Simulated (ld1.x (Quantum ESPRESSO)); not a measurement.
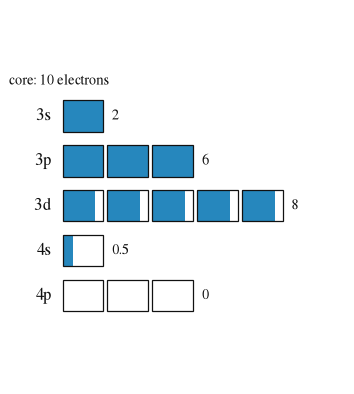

**Figure 1.** The valence shells of the reference configuration: a box for each of the 2l + 1 orbitals, shaded by the share of the shell that is filled, with the electron count at the right.

Ni: pseudopotential generation (part 1 of 2)

- system: nickel (Ni, Z = 28), core [Ne], reference valence 3s2 3p6 3d8 4s0.5 4p0 (an ion of charge +1.5), valence charge 18.
- method: TM potential, BP86, scalar-relativistic, made with ld1.x (Quantum ESPRESSO) 7.5

### The input
```
 &input
   title='Ni', zed=28., rel=1, dft='BP', iswitch=3,
   config='[Ar] 3d8 4s0.5 4p0 4f-2',
   nld=4, rlderiv=1.50, eminld=-11.0, emaxld=5.0, deld=0.04
 /
 &inputp
   pseudotype=2, tm=.true., lloc=0,
   nlcc=.true., new_core_ps=.true.,
   file_pseudopw='Ni.UPF', file_wfcaegen='ae.wfc', file_wfcncgen='nc.wfc', file_beta='beta', file_chi='chi'
 /
4
3P  2  1   6.00   0.00  1.15  1.15  0.0
3D  3  2   8.00   0.00  1.25  1.25  0.0
4F  4  3  -2.00  -0.05  1.35  1.35  0.0
3S  1  0   2.00   0.00  1.15  1.15  0.0
 &test
   configts(1)='3s2 3p6 3d8 4s0.5 4p0'
 /
```

### Input of the test run
```
 &input
   title='Ni', zed=28., rel=1, dft='BP', iswitch=2,
   config='[Ar] 3d8 4s0.5 4p0 4f-2'
 /
 &test
   file_pseudo='Ni.UPF', nconf=8,
   configts(1)='3s2 3p6 3d8 4s0.5 4p0',
   configts(2)='3s2 3p6 3d8 4s2 4p0',
   configts(3)='3s2 3p6 3d8 4s1 4p0',
   configts(4)='3s2 3p6 3d8 4s0 4p0',
   configts(5)='3s2 3p6 3d9 4s1 4p0',
   configts(6)='3s2 3p6 3d7 4s2 4p1',
   configts(7)='3s2 3p6 3d8 4s0 4p2',
   configts(8)='3s2 3p6 3d8 4s1 4p1'
 /
```

Command:
```bash
ld1.x < Ni.in > Ni.out
```

### The program's output
```
     Program LD1 v.7.5
     --------------------------- All-electron run ----------------------------

     Ni
     scalar relativistic calculation

     atomic number is 28.00
     dft =BP   lsd =0 sic =0 latt =0  beta=0.20 tr2=1.0E-14
     Exchange-correlation= BP
                           (   1   1   1   1   0   0   0)
     mesh =1195 r(mesh) =  98.77016 a.u. xmin = -7.00 dx = 0.01250
     1 Ry =  13.60569312 eV, c = 137.03599908

     n l     nl                  e(Ry)          e(Ha)          e(eV)
     1 0     1S 1( 2.00)      -604.8436      -302.4218     -8229.3166
     2 0     2S 1( 2.00)       -73.2264       -36.6132      -996.2957
     2 1     2P 1( 6.00)       -63.1446       -31.5723      -859.1265
     3 0     3S 1( 2.00)        -9.2166        -4.6083      -125.3989
     3 1     3P 1( 6.00)        -6.3030        -3.1515       -85.7566
     3 2     3D 1( 8.00)        -1.7010        -0.8505       -23.1429
     4 0     4S 1( 0.50)        -1.2823        -0.6412       -17.4466
     4 1     4P 1( 0.00)        -0.8252        -0.4126       -11.2277

     final scf error:  9.9E-15 reached in  32 iterations

     Etot =   -3040.789768 Ry,   -1520.394884 Ha,  -41372.052440 eV

     Ekin =    3083.058570 Ry,    1541.529285 Ha,   41947.148782 eV
     Encl =   -7269.936677 Ry,   -3634.968338 Ha,  -98912.527450 eV
     Eh   =    1272.912214 Ry,     636.456107 Ha,   17318.852959 eV
     Exc  =    -126.823876 Ry,     -63.411938 Ha,   -1725.526732 eV

     normalization and overlap integrals

     s(1S/1S) =  1.000000  <r> =   0.0541  <r2> =    0.0039  r(max) =   0.0353
     s(2S/2S) =  1.000000  <r> =   0.2449  <r2> =    0.0708  r(max) =   0.2055
     s(2P/2P) =  1.000000  <r> =   0.2153  <r2> =    0.0569  r(max) =   0.1641
     s(3S/3S) =  1.000000  <r> =   0.7405  <r2> =    0.6336  r(max) =   0.6410
     s(3P/3P) =  1.000000  <r> =   0.7790  <r2> =    0.7167  r(max) =   0.6491
     s(3D/3D) =  1.000000  <r> =   0.9802  <r2> =    1.2670  r(max) =   0.6331
     s(4S/4S) =  1.000000  <r> =   2.4214  <r2> =    6.6878  r(max) =   2.0757
     s(4P/4P) =  1.000000  <r> =   2.9961  <r2> =   10.3221  r(max) =   2.5038

     ------------------------ End of All-electron run ------------------------

     --------------------- Generating NC pseudopotential ---------------------

      Generating local pot.: lloc=0, matching radius rcloc =   1.1500

      Computing core charge for nlcc:

       r > 0.35 : true rho core
      Core charge pseudized with two Bessel functions
      Integrated core pseudo-charge :   7.87

      Wfc   3P  rcut= 1.153  Using Troullier-Martins method

      Wfc   3D  rcut= 1.243  Using Troullier-Martins method

      Wfc   4F  rcut= 1.340  Using Troullier-Martins method

     ------------------- End of pseudopotential generation -------------------

     --------------------------- All-electron run ----------------------------

     Ni
     scalar relativistic calculation

     atomic number is 28.00
     dft =BP   lsd =0 sic =0 latt =0  beta=0.20 tr2=1.0E-14
     Exchange-correlation= BP
                           (   1   1   1   1   0   0   0)
     mesh =1195 r(mesh) =  98.77016 a.u. xmin = -7.00 dx = 0.01250
     1 Ry =  13.60569312 eV, c = 137.03599908

     n l     nl                  e(Ry)          e(Ha)          e(eV)
     1 0     1S 1( 2.00)      -604.8436      -302.4218     -8229.3166
     2 0     2S 1( 2.00)       -73.2264       -36.6132      -996.2957
     2 1     2P 1( 6.00)       -63.1446       -31.5723      -859.1265
     3 0     3S 1( 2.00)        -9.2166        -4.6083      -125.3989
     3 1     3P 1( 6.00)        -6.3030        -3.1515       -85.7566
     3 2     3D 1( 8.00)        -1.7010        -0.8505       -23.1429
     4 0     4S 1( 0.50)        -1.2823        -0.6412       -17.4466
     4 1     4P 1( 0.00)        -0.8252        -0.4126       -11.2277

     final scf error:  9.9E-15 reached in  32 iterations

     Etot =   -3040.789768 Ry,   -1520.394884 Ha,  -41372.052440 eV

     Ekin =    3083.058570 Ry,    1541.529285 Ha,   41947.148782 eV
     Encl =   -7269.936677 Ry,   -3634.968338 Ha,  -98912.527450 eV
     Eh   =    1272.912214 Ry,     636.456107 Ha,   17318.852959 eV
     Exc  =    -126.823876 Ry,     -63.411938 Ha,   -1725.526732 eV

     normalization and overlap integrals

     s(1S/1S) =  1.000000  <r> =   0.0541  <r2> =    0.0039  r(max) =   0.0353
     s(2S/2S) =  1.000000  <r> =   0.2449  <r2> =    0.0708  r(max) =   0.2055
     s(2P/2P) =  1.000000  <r> =   0.2153  <r2> =    0.0569  r(max) =   0.1641
     s(3S/3S) =  1.000000  <r> =   0.7405  <r2> =    0.6336  r(max) =   0.6410
     s(3P/3P) =  1.000000  <r> =   0.7790  <r2> =    0.7167  r(max) =   0.6491
     s(3D/3D) =  1.000000  <r> =   0.9802  <r2> =    1.2670  r(max) =   0.6331
     s(4S/4S) =  1.000000  <r> =   2.4214  <r2> =    6.6878  r(max) =   2.0757
     s(4P/4P) =  1.000000  <r> =   2.9961  <r2> =   10.3221  r(max) =   2.5038

     ------------------------ End of All-electron run ------------------------

     Computing logarithmic derivative in   1.50918
     Computing logarithmic derivative in   1.50918
     Computing the partial wave expansion
       no projector for channel:   0
     R is outside the sphere for l=    1 j= 0.00
     R is outside the sphere for l=    2 j= 0.00
     R is outside the sphere for l=    3 j= 0.00

     ---------------------- Testing the pseudopotential ----------------------

     Ni
     scalar relativistic calculation

     atomic number is 28.00   valence charge is 18.00
     dft =BP   lsd =0 sic =0 latt =0  beta=0.20 tr2=1.0E-14
     mesh =1195 r(mesh) =  98.77016 xmin = -7.00 dx = 0.01250

     n l     nl             e AE (Ry)        e PS (Ry)    De AE-PS (Ry)
     1 0     3S   1( 2.00)       -9.21665       -9.21665       -0.00000
     2 1     3P   1( 6.00)       -6.30300       -6.30302        0.00002
     3 2     3D   1( 8.00)       -1.70097       -1.70098        0.00001
     2 0     4S   1( 0.50)       -1.28230       -1.36529        0.08299  !
     3 1     4P   1( 0.00)       -0.82522       -0.84214        0.01692  !

     eps = 5.3E-15  iter = 17

     Etot =   -3040.789768 Ry,   -1520.394884 Ha,  -41372.052440 eV
     Etotps =  -379.556748 Ry,    -189.778374 Ha,   -5164.132631 eV

     Ekin =     183.914765 Ry,      91.957382 Ha,    2502.287848 eV
     Encl =    -694.398280 Ry,    -347.199140 Ha,   -9447.769899 eV
     Ehrt =     275.766311 Ry,     137.883156 Ha,    3751.991801 eV
     Ecxc =     -77.823905 Ry,     -38.911952 Ha,   -1058.848164 eV
     (Ecc =     -42.435730 Ry,     -21.217865 Ha,    -577.367515 eV)
     Epseu=     -67.015639 Ry,     -33.507819 Ha,    -911.794218 eV

     ---------------------- End of pseudopotential test ----------------------
```

### Output of the test run (extracts)
```
     ---------------------- Testing the pseudopotential ----------------------

     Ni
     scalar relativistic calculation

     atomic number is 28.00   valence charge is 18.00
     dft =BP   lsd =0 sic =0 latt =0  beta=0.20 tr2=1.0E-14
     mesh =1195 r(mesh) =  98.77016 xmin = -7.00 dx = 0.01250

     n l     nl             e AE (Ry)        e PS (Ry)    De AE-PS (Ry)
     1 0     3S   1( 2.00)       -9.21665       -9.21665       -0.00000
     2 1     3P   1( 6.00)       -6.30300       -6.30302        0.00002
     3 2     3D   1( 8.00)       -1.70097       -1.70098        0.00001
     2 0     4S   1( 0.50)       -1.28230       -1.36529        0.08299  !
     3 1     4P   1( 0.00)       -0.82522       -0.84214        0.01692  !

     eps = 4.2E-15  iter = 17

     Etot =   -3040.789768 Ry,   -1520.394884 Ha,  -41372.052441 eV
     Etotps =  -379.556747 Ry,    -189.778374 Ha,   -5164.132627 eV

     Ekin =     183.914765 Ry,      91.957382 Ha,    2502.287853 eV
     Encl =    -694.398280 Ry,    -347.199140 Ha,   -9447.769899 eV
     Ehrt =     275.766311 Ry,     137.883156 Ha,    3751.991801 eV
     Ecxc =     -77.823905 Ry,     -38.911952 Ha,   -1058.848164 eV
     (Ecc =     -42.435730 Ry,     -21.217865 Ha,    -577.367515 eV)
     Epseu=     -67.015639 Ry,     -33.507819 Ha,    -911.794218 eV

     ---------------------- End of pseudopotential test ----------------------

     ---------------------- Testing the pseudopotential ----------------------

     Ni
     scalar relativistic calculation

     atomic number is 28.00   valence charge is 18.00
     dft =BP   lsd =0 sic =0 latt =0  beta=0.20 tr2=1.0E-14
     mesh =1195 r(mesh) =  98.77016 xmin = -7.00 dx = 0.01250

     n l     nl             e AE (Ry)        e PS (Ry)    De AE-PS (Ry)
     1 0     3S   1( 2.00)       -8.17017       -8.10689       -0.06328  !
     2 1     3P   1( 6.00)       -5.25505       -5.19430       -0.06075  !
     3 2     3D   1( 8.00)       -0.66297       -0.60531       -0.05765  !
     2 0     4S   1( 2.00)       -0.42770       -0.44276        0.01506  !
     3 1     4P   1( 0.00)       -0.09680       -0.07307       -0.02372  !

     eps = 5.1E-16  iter = 18

     Etot =   -3042.055559 Ry,   -1521.027780 Ha,  -41389.274404 eV
     Etotps =  -380.890183 Ry,    -190.445092 Ha,   -5182.274944 eV
     dEtot_ae =      -1.265791 Ry
     dEtot_ps =      -1.333436 Ry,   Delta E=       0.067645 Ry

     Ekin =     182.700807 Ry,      91.350403 Ha,    2485.771109 eV
     Encl =    -713.866256 Ry,    -356.933128 Ha,   -9712.645210 eV
     Ehrt =     294.691062 Ry,     147.345531 Ha,    4009.476159 eV
     Ecxc =     -78.563500 Ry,     -39.281750 Ha,   -1068.910867 eV
     (Ecc =     -42.435730 Ry,     -21.217865 Ha,    -577.367515 eV)
     Epseu=     -65.852296 Ry,     -32.926148 Ha,    -895.966135 eV

     ---------------------- End of pseudopotential test ----------------------

     ---------------------- Testing the pseudopotential ----------------------

     Ni
     scalar relativistic calculation

     atomic number is 28.00   valence charge is 18.00
     dft =BP   lsd =0 sic =0 latt =0  beta=0.20 tr2=1.0E-14
     mesh =1195 r(mesh) =  98.77016 xmin = -7.00 dx = 0.01250

     n l     nl             e AE (Ry)        e PS (Ry)    De AE-PS (Ry)
     1 0     3S   1( 2.00)       -8.84128       -8.81608       -0.02519  !
     2 1     3P   1( 6.00)       -5.92715       -5.90314       -0.02401  !
     3 2     3D   1( 8.00)       -1.32969       -1.30702       -0.02267  !
     2 0     4S   1( 1.00)       -0.98381       -1.03850        0.05470  !
     3 1     4P   1( 0.00)       -0.56546       -0.56079       -0.00467

     eps = 9.0E-15  iter = 21

     Etot =   -3041.355953 Ry,   -1520.677977 Ha,  -41379.755776 eV
     Etotps =  -380.157056 Ry,    -190.078528 Ha,   -5172.300244 eV
     dEtot_ae =      -0.566185 Ry
     dEtot_ps =      -0.600309 Ry,   Delta E=       0.034124 Ry

     Ekin =     183.468017 Ry,      91.734008 Ha,    2496.209530 eV
     Encl =    -701.413538 Ry,    -350.706769 Ha,   -9543.217356 eV
     Ehrt =     282.415392 Ry,     141.207696 Ha,    3842.457157 eV
     Ecxc =     -78.087531 Ry,     -39.043765 Ha,   -1062.434979 eV
     (Ecc =     -42.435730 Ry,     -21.217865 Ha,    -577.367515 eV)
     Epseu=     -66.539396 Ry,     -33.269698 Ha,    -905.314596 eV

     ---------------------- End of pseudopotential test ----------------------

     ---------------------- Testing the pseudopotential ----------------------

     Ni
     scalar relativistic calculation

     atomic number is 28.00   valence charge is 18.00
     dft =BP   lsd =0 sic =0 latt =0  beta=0.20 tr2=1.0E-14
     mesh =1195 r(mesh) =  98.77016 xmin = -7.00 dx = 0.01250

     n l     nl             e AE (Ry)        e PS (Ry)    De AE-PS (Ry)
     1 0     3S   1( 2.00)       -9.61242       -9.64324        0.03081  !
     2 1     3P   1( 6.00)       -6.69924       -6.72848        0.02924  !
     3 2     3D   1( 8.00)       -2.09104       -2.11883        0.02779  !
     2 0     4S   1( 0.00)       -1.57995       -1.70490        0.12495  !
     3 1     4P   1( 0.00)       -1.08375       -1.13821        0.05446  !

     eps = 8.7E-15  iter = 14

     Etot =   -3040.073842 Ry,   -1520.036921 Ha,  -41362.311771 eV
     Etotps =  -378.789612 Ry,    -189.394806 Ha,   -5153.695220 eV
     dEtot_ae =       0.715926 Ry
     dEtot_ps =       0.767135 Ry,   Delta E=      -0.051209 Ry

     Ekin =     184.402665 Ry,      92.201333 Ha,    2508.926075 eV
     Encl =    -686.939185 Ry,    -343.469593 Ha,   -9346.283746 eV
     Ehrt =     268.884019 Ry,     134.442009 Ha,    3658.353444 eV
     Ecxc =     -77.551842 Ry,     -38.775921 Ha,   -1055.146567 eV
     (Ecc =     -42.435730 Ry,     -21.217865 Ha,    -577.367515 eV)
     Epseu=     -67.585269 Ry,     -33.792634 Ha,    -919.544427 eV

     ---------------------- End of pseudopotential test ----------------------
```

(Continued in part 2.) Outcome of the run: generated; the pseudo-atom misses its reference levels by up to 1.13 eV (4s, which has no pseudo-wave of its own).

Time and hardware: the run behind this took 1.7 s of wall time on one thread (processor not recorded).
